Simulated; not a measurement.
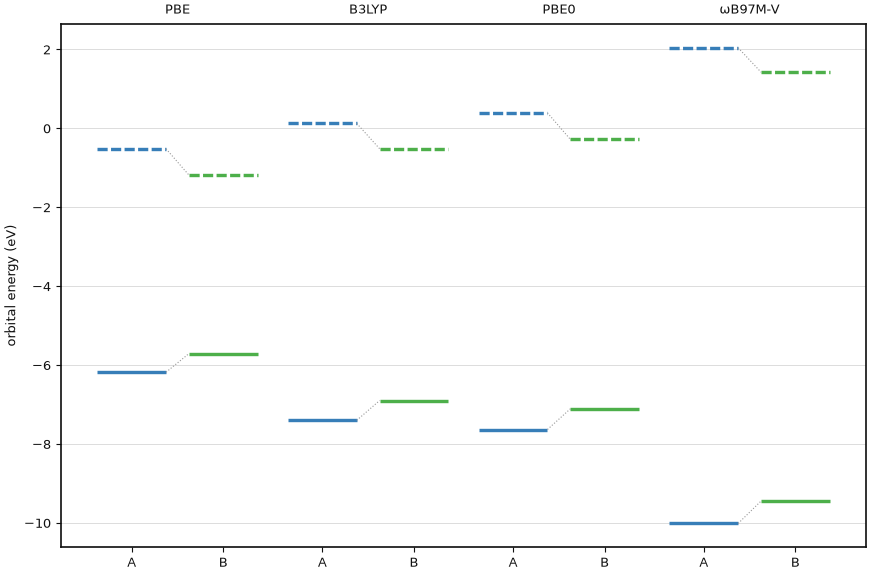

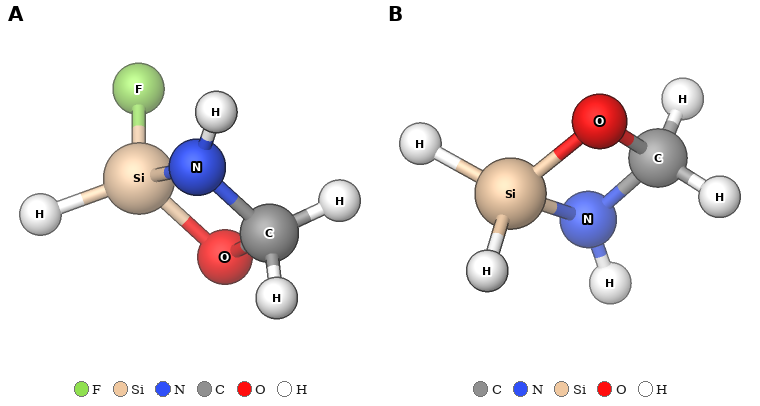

One change: A, CH₄FNOSi (SMILES F[Si@@H]1NCO1), becomes B, CH₅NOSi (SMILES C1N[SiH2]O1). F on Si is replaced by H. HOMO (solid) and LUMO (dashed) computed in def2-TZVPP at PBE0-D4/def2-TZVP geometries, both minima by their frequencies, gas phase. Empty levels above zero depend strongly on the basis.

What does the change do to HOMO and LUMO?

Answer. PBE: the HOMO rises by 0.47 eV, the LUMO falls by 0.67 eV, and the separation goes from 5.66 to 4.52 eV. B3LYP: the HOMO rises by 0.50 eV, the LUMO falls by 0.64 eV, and the separation goes from 7.52 to 6.38 eV. PBE0: the HOMO rises by 0.52 eV, the LUMO falls by 0.67 eV, and the separation goes from 8.03 to 6.83 eV. ωB97M-V: the HOMO rises by 0.57 eV, the LUMO falls by 0.62 eV, and the separation goes from 12.05 to 10.87 eV.

Do the functionals agree on the effect?

Answer. They agree on the direction for both levels; the HOMO shift lies between 0.47 and 0.57 eV and the LUMO shift between −0.67 and −0.62 eV, while the separations themselves differ by up to 6.4 eV between functionals.
